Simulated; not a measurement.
**Band-structure calculation of LuAs**

- system: LuAs (slab, 2 atoms in the cell)
- method: DFT PBE+D3(BJ), scalar-relativistic, plane waves, PAW, no spin polarisation

It belongs to a series of runs on one base structure; here: field of +0.20 V/A along the normal, atoms held. Figures and captions count atoms from 1; the log counts them from 0 in places.

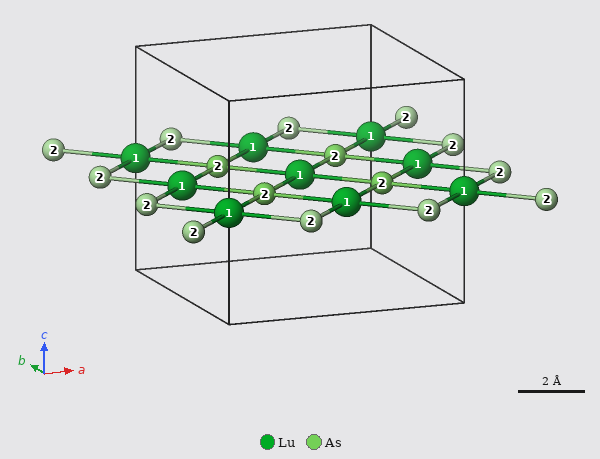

The structure (ball-and-stick view of the 2 × 2 repeat of the cell, with the vacuum cut short, seen slightly off an axis; neighbours outside the cell are drawn fainter; atoms are numbered from 1 in the order of the input).

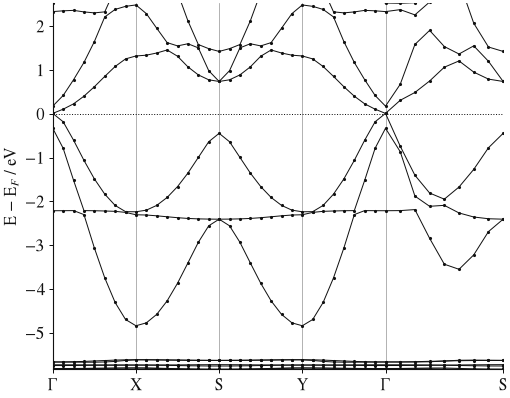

Band structure along Γ–X–S–Y–Γ–S, with energies from the Fermi level.

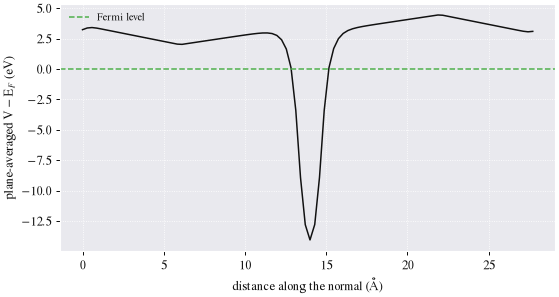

Plane average of the electrostatic potential energy of an electron across the cell, from the Fermi level.

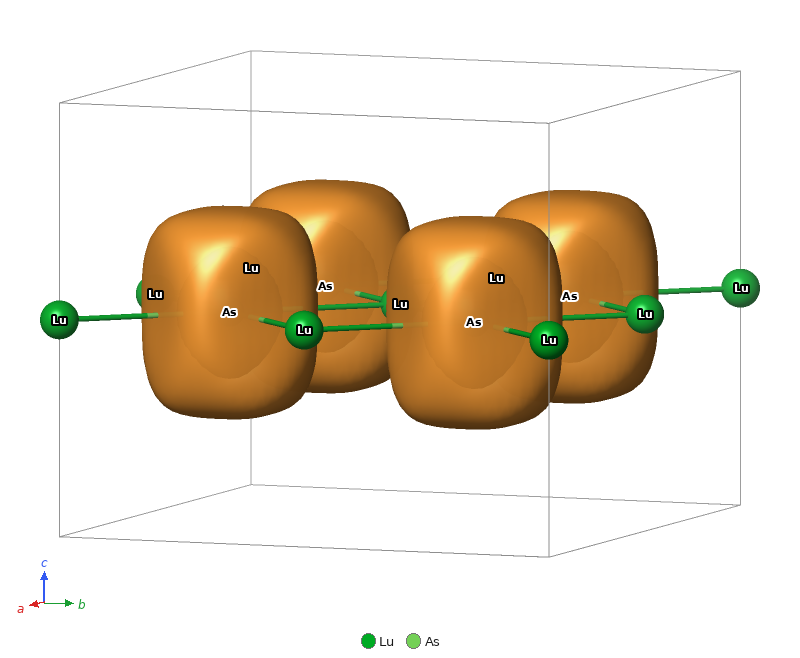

Isosurface of the electron localisation function at 0.65 (orange), seen slightly off an axis. Core shells and regions of very low density are left out. Sticks mark near contacts. Counts are for one cell; the picture repeats the cell along the surface. Along the contacts the grid gives the following. Lu–As (2.73 Å): the ELF is about 0.35 at the midpoint (a polar contact without a shared pair, in a metal). The fields are those of the smooth PAW valence density.

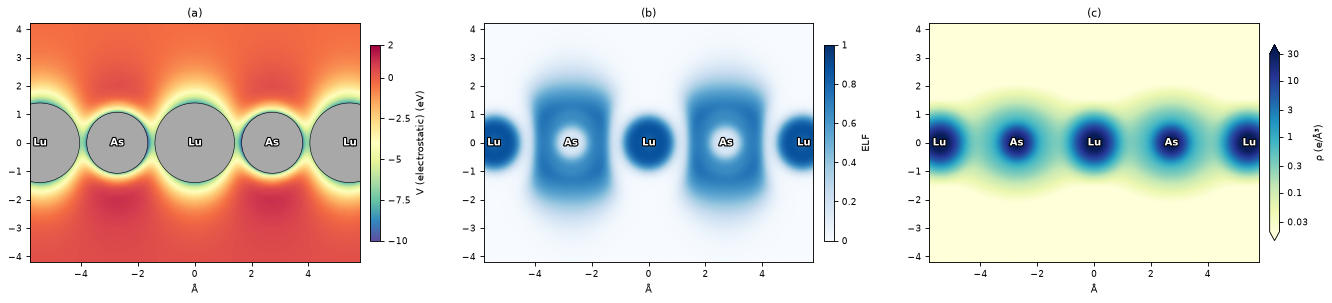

(a) electrostatic potential (local pseudopotential plus Hartree) felt by an electron; (b) electron localisation function; (c) valence pseudo-density on the (110) plane of the calculation cell, a cut from vacuum to vacuum. Grey discs, where drawn, cover atomic cores. Atoms in the plane: Lu and As. Lu–As (2.73 Å): the density is about 0.34 e/Å³ at the midpoint; the ELF is about 0.35 at the midpoint; a polar contact without a shared pair, in a metal. The density dies away to nearly zero in the vacuum. The strong features right at Lu lie inside the PAW spheres (semicore, d or f shells) and say nothing about bonding.

These pictures come from the run below.

Input:
```yaml
crystal:
  lattice:
    - [3.8554890529, 0.0, 0.0]
    - [0.0, 3.8554890529, 0.0]
    - [0.0, 0.0, 28.0]
  atoms:
    - { symbol: Lu, position: [0.0, 0.0, 0.4999853792] }
    - { symbol: As, position: [0.5, 0.5, 0.5000146208] }
  periodic: [true, true, false]
basis:
  ecutwfc: 420
kpoints:
  mp_grid: { grid: [12, 12, 1] }
  band_path:
    path:
      - [0, 0, 0]
      - [0.5, 0, 0]
      - [0.5, 0.5, 0]
      - [0, 0.5, 0]
      - [0, 0, 0]
      - [0.5, 0.5, 0]
    npoints: 8
hamiltonian:
  xc: pbe
  dispersion: d3bj
scf:
  occupations: { method: gaussian, width: 0.1 }
output:
  forces: true
  stress: true
  eigenvalues: true
  write_density: true
  write_potential: true
  elf: true
  volumetric_format: npy
efield:
  axis: 3
  amplitude: 0.2
```

Launch command:
```bash
dft run input.yaml --threads 2 --pin off --max-ram 5632MiB --backend cpu --events-out ev --progress --plain --runs-dir out
```

The program's output:
```
Engine: dft, aarch64-unknown-linux-gnu
Pseudopotentials: kind: paw
Pseudopotential: Lu, paw, valence charge 25, recommended cutoff 420 eV (normal), Lu.paw
Pseudopotential: As, paw, valence charge 15, recommended cutoff 420 eV (normal), As.paw
Functional definition: PBE
  parameter kappa = 0.804
  parameter beta = 0.06672455060314922
  exchange = pbe_x(kappa = kappa, mu = beta*pi^2/3)
  correlation = pbe_c(beta = beta)
Crystal: 2 atoms, lattice volume = 416.214 Å³
Basis set: ecut = 420 eV, 8173 PW (Γ), exchange–correlation on 54×54×384 points (8 copies of the dense FFT grid, shifted against one another)
Bands: 24, of which v1, the nominal top of the filled ones, is band 20 counted from 1 (19 counted from 0)
Symmetry: 8 space group operations
Space group: P4mm (ITA 99), of the structure as read, at distance tolerance 7.5e-5 Å
k-points: 28 of 144
Non-local potential: Lu, projectors of the file, l = 0: 3, l = 1: 2, l = 2: 2, l = 3: 3
Non-local potential: As, projectors of the file, l = 0: 2, l = 1: 2, l = 2: 3, l = 3: 1
PAW form: soft (Blöchl's): semilocal exchange-correlation on the pseudo side does not see the compensation charge
PAW one-centre angular grid: Lu, 590 points (default); XC on 64 Gauss nodes
PAW one-centre angular grid: As, 590 points (default); XC on 64 Gauss nodes
Initial density: superposition of atomic densities (neutral atoms: chi_scale 0, normalization atom, screened)
Initial wavefunctions: pseudopotential atomic-orbital guess
Functional: x = pbe(κ = 0.804, μ = 0.2195149727645171), c = pbe(β = 0.06672455060314922)
SCF iter   1: F=—  HF=-19591.312054 eV  |F-HF|=—  |Δ(HF+E_count)|=         —  Δρ=1.72e-2  dr2=3.56e0  ethr=3.10e-3  p=0.057 e·Å  V_vac-E_F(+/−)=7.43/5.06 eV  ⟨swp⟩=10.1  Hψ=4210  notcnv=0
efield: sawtooth ramp at fractional position 0.7857 (placed from the atoms, in the widest stretch of the axis that holds none; the zero of the levels goes with the place), width 0.4286; the density the first Hamiltonian is built on has a dipole p = 0.057 e·Å; `efield.dipole_correction` is off, so that where the cell repeats along the axis the dipole's images put a field D = 2.47e-2 V/Å through it; the planar-averaged density in the ramp window peaks in size at 7.8e-7 e/Å³
preconditioner: auto → Resta (q_TF=auto, 1.846 Å⁻¹)  ε∞=2.3  [insulator: Δε(μ)=0.384 eV  Ē_g=7.587 eV  σ=0.100 eV  W_gap=0.99  n_scr=44 (ndim 8)  ℏωp=8.5 eV  f_vac=0.808  D(μ)=0.00/eV (n_scr^D=0)  ε∞_Penn≈2.3  vacuum switching on, ρ_ref=4.2e-3 e/Å³]
SCF iter   2: F=—  HF=-19590.238226 eV  |F-HF|=—  |Δ(HF+E_count)|=    1.07e0  Δρ=7.26e-3  dr2=4.77e-1  ethr=3.10e-3  p=0.053 e·Å  V_vac-E_F(+/−)=5.82/3.41 eV  ⟨swp⟩=4.7  Hψ=1636  notcnv=0
preconditioner: auto → LDOS  [insulator: Δε(μ)=0.332 eV  Ē_g=7.724 eV  σ=0.100 eV  W_gap=0.53  n_scr=44 (ndim 8)  ℏωp=8.5 eV  f_vac=0.813  D(μ)=0.18/eV (n_scr^D=2)  ε∞_Penn≈2.2  β→1.0]
SCF iter   3: F=—  HF=-19590.187524 eV  |F-HF|=—  |Δ(HF+E_count)|=   5.07e-2  Δρ=4.69e-3  dr2=1.42e-1  ethr=1.19e-3  p=0.067 e·Å  V_vac-E_F(+/−)=4.23/1.98 eV  ⟨swp⟩=4.7  Hψ=1893  notcnv=0  defer=1
SCF iter   4: F=—  HF=-19590.106031 eV  |F-HF|=—  |Δ(HF+E_count)|=   8.15e-2  Δρ=2.53e-3  dr2=1.95e-2  ethr=3.55e-4  p=0.056 e·Å  V_vac-E_F(+/−)=4.43/2.06 eV  ⟨swp⟩=4.4  Hψ=2210  notcnv=0
SCF iter   5: F=—  HF=-19590.085968 eV  |F-HF|=—  |Δ(HF+E_count)|=   2.01e-2  Δρ=4.93e-4  dr2=8.71e-4  ethr=4.87e-5  p=0.060 e·Å  V_vac-E_F(+/−)=4.33/2.00 eV  ⟨swp⟩=3.4  Hψ=1941  notcnv=0
SCF iter   6: F=—  HF=-19590.086182 eV  |F-HF|=—  |Δ(HF+E_count)|=   2.14e-4  Δρ=1.22e-4  dr2=5.26e-5  ethr=2.18e-6  p=0.060 e·Å  V_vac-E_F(+/−)=4.33/2.00 eV  ⟨swp⟩=3.1  Hψ=1490  notcnv=0
SCF iter   7: F=—  HF=-19590.086130 eV  |F-HF|=—  |Δ(HF+E_count)|=   5.25e-5  Δρ=2.23e-5  dr2=3.62e-6  ethr=1.32e-7  p=0.061 e·Å  V_vac-E_F(+/−)=4.32/2.00 eV  ⟨swp⟩=2.9  Hψ=1362  notcnv=0
SCF iter   8: F=—  HF=-19590.086132 eV  |F-HF|=—  |Δ(HF+E_count)|=   2.51e-6  Δρ=1.41e-5  dr2=3.32e-6  ethr=9.05e-9  p=0.060 e·Å  V_vac-E_F(+/−)=4.32/2.00 eV  ⟨swp⟩=3.3  Hψ=1530  notcnv=0
SCF iter   9: F=-19590.086132 eV  HF=-19590.086132 eV  |F-HF|=1.58e-7  |Δ(HF+E_count)|=   2.98e-7  Δρ=4.12e-6  dr2=3.27e-8  ethr=2.50e-10  p=0.060 e·Å  V_vac-E_F(+/−)=4.32/2.00 eV  ⟨swp⟩=19.3  Hψ=9539  notcnv=0
SCF 1 converged in 9 iterations: F = -19590.086132 eV  dr2 = 3.27e-8
  greatest PAW one-centre occupation: 0.999 electrons in one spin orbital (limit 2), on the As atom at site 1 (counted from 0), in its partial waves of l = 2
NSCF: frozen V_eff on 41 k-points
efield: sawtooth ramp at fractional position 0.7857 (kept from the solve that this one continues, or follows in the run), width 0.4286; the density the first Hamiltonian is built on has a dipole p = 0.060 e·Å; `efield.dipole_correction` is off, so that where the cell repeats along the axis the dipole's images put a field D = 2.62e-2 V/Å through it; the planar-averaged density in the ramp window peaks in size at 7.4e-7 e/Å³
WARN: The input density's exchange-correlation potential varies sharply where the density is thin. Do not read a vacuum level from v_tot or v_xc, or from such a field of the output density. On a cell that repeats whose density bears no net charge and no dipole along the vacuum's axis use v_es (v_loc + v_h of the components); under efield.dipole_correction with no amplitude use v_es + v_field, which holds any external_charges[].barrier, or the levels of the report's work_function block, which leave it out; under a non-zero efield.amplitude the vacuum is tilted and has no level; on a cell that repeats and bears such a dipole with no correction it is tilted too, and efield.dipole_correction with no amplitude gives each side of its ramp a level where efield: is served; in a cell that repeats whose density bears a net charge (total_charge, or a fill off its count) it is curved and has none; of a slab under crystal.periodic whose density bears no net charge use v_es, which has a level on each side, short of where the two are joined; of another it falls or rises all the way out and has none; of a slab beside external_charges read slab_vacuum_level instead, which it has where they leave it neutral. The grid or the basis barely resolves most such structure, and the values can differ between equally converged runs; as a rule a tighter scf.convergence.dr2_threshold does not remove it. Where the density itself ripples (under the LDA too) a higher basis.ecutwfc lessens it. The files hold the spikes' plane waves up to the density's cutoff. Files: v_tot and the like, and their columns of v_z.tsv (output.write_potential); v_xc and the like, and their columns of v_comp_z.tsv (output.write_potential_components); where files of the output density stand in their place, no point of their own thin density is over the threshold below, and this is of outcome.potential() and, of a run that writes arrays (npy), the arrays of these names. Measured: with its Gaussian average of σ = 0.25 Å subtracted twice, the exchange-correlation potential is over 0.1 eV at 84 of the grid points where the equally averaged density (valence and model cores) is under 1e-3 e/Å³, and 0.136 eV at the most among them, at an averaged density of 7.7e-7 e/Å³. See output.write_potential in the manual, Limitations
SCF converged after 9 iterations
Free energy (F): -19590.086132 eV
Harris-Foulkes:  -19590.086132 eV  (|F-HF|=1.58e-7)
Internal energy: -19590.085114 eV  (E = F + TS)
E sigma→0 (E₀):  -19590.085623 eV
Entropy (-TS):   -0.001018 eV (-0.509 meV/atom)
Fermi energy:    -3.231150 eV
Dipole field:    D = 0.026231 V/Å  (p = 0.060335 e·Å, saw-weighted)
Work function:   not extracted (applied field tilts the vacuum); planar V_es + V_field profile in the machine report
Levels:          The Fermi level and band energies are counted from a zero that moves with the ramp; work functions are not
--- Per-component energies (eV) ---
  E_band       = -872.531112
  E_kinetic    = 521.617808
  E_local      = -70735.713811  (includes V_loc(G=0)·N_el)
  E_nonlocal   = -94.347134
  E_hartree    = 34594.186416
  E_xc         = -297.498925
  E_vxc        = -337.605267  (∫ρ·V_xc dr)
  E_paw        = -9209.210967  (= ΣΔE_a)
  E_vpaw       = 585.151317  (= ΣTr[D̂ρ^β])
  E_aug_tail   = 0.000044  (compensation charges beyond the density's cutoff)
  E_efield     = -0.012067  (sawtooth field / dipole correction)
  E_vefield    = -0.012886  (∫n·V_field dr)
  E_ewald      = 25631.202626
  E_disp       = -0.309103  (pairwise vdW)
  E_smearing   = -0.001018  (= −TS)
  E_closure    = -0.000000  (closes the sum)
  Σ components = -19590.086132   (vs F -19590.086132, Δ=0.00e0)
--- Forces (eV/Å), atoms counted from 1 ---
  atom   1  Lu     0.00000000    -0.00000000     0.05864224
  atom   2  As    -0.00000000    -0.00000000    -0.05854250
  max |Σ_I F_I| component: 9.97e-5 eV/Å
--- 2D stress c σ (N/m, compression-positive) ---
       -0.002568       0.000000       0.000000
        0.000000      -0.002568       0.000000
        0.000000       0.000000       0.000000
  P = ½ c Tr σ = -0.0026 N/m
--- Band table (eV; the first three rows and the last of 28) ---
  k-point 0: bands = ["-60.2480", "-37.9876", "-37.9730", "-37.9728", "-37.9728", "-37.9505", "-31.2444", "-30.7587", "-30.7587", "-14.3511", "-9.0897", "-9.0465", "-9.0465", "-8.9783", "-8.9610", "-8.8974", "-8.8974", "-5.4438", "-3.5623", "-3.2220", "-3.2220", "-3.0562", "-0.8981", "-0.7017"]
  k-point 1: bands = ["-60.2479", "-37.9877", "-37.9734", "-37.9729", "-37.9728", "-37.9504", "-31.2438", "-30.7660", "-30.7569", "-14.2861", "-9.0883", "-9.0464", "-9.0457", "-8.9777", "-8.9614", "-8.8987", "-8.8946", "-5.4425", "-4.2486", "-3.5400", "-3.0914", "-2.6944", "-0.8715", "-0.6332"]
  k-point 2: bands = ["-60.2475", "-37.9880", "-37.9744", "-37.9730", "-37.9728", "-37.9500", "-31.2422", "-30.7860", "-30.7519", "-14.1000", "-9.0845", "-9.0461", "-9.0436", "-8.9760", "-8.9624", "-8.9014", "-8.8866", "-5.4412", "-5.2697", "-4.1425", "-2.8929", "-2.1982", "-0.8926", "-0.5175"]
  k-point 27: bands = ["-60.2438", "-37.9868", "-37.9733", "-37.9733", "-37.9723", "-37.9465", "-31.2290", "-30.8459", "-30.8459", "-13.4069", "-9.0686", "-9.0686", "-9.0603", "-8.9895", "-8.9585", "-8.8609", "-8.8609", "-5.6370", "-5.6370", "-3.6769", "-2.4935", "-2.4935", "-1.8069", "0.0866"]
```

Summary:

```json
{"quantity": "outcome", "value": "converged"}
{"quantity": "electrons treated", "value": "40"}
{"quantity": "free energy", "value": "−19590.0861 eV"}
{"quantity": "Fermi energy", "value": "−3.231 eV"}
{"quantity": "gap on the k-point mesh", "value": "none (metallic)"}
{"quantity": "largest force (length of the vector)", "value": "0.059 eV/Å"}
{"quantity": "hardware", "value": "2 threads of Arm Neoverse V1, 24 GiB of memory available, shared host"}
{"quantity": "wall time", "value": "30 s (CPU time 60 s)"}
{"quantity": "peak memory", "value": "0.68 GiB"}
```

Notes:

Warnings of the run: the exchange-correlation potential is rough where the density is thin.
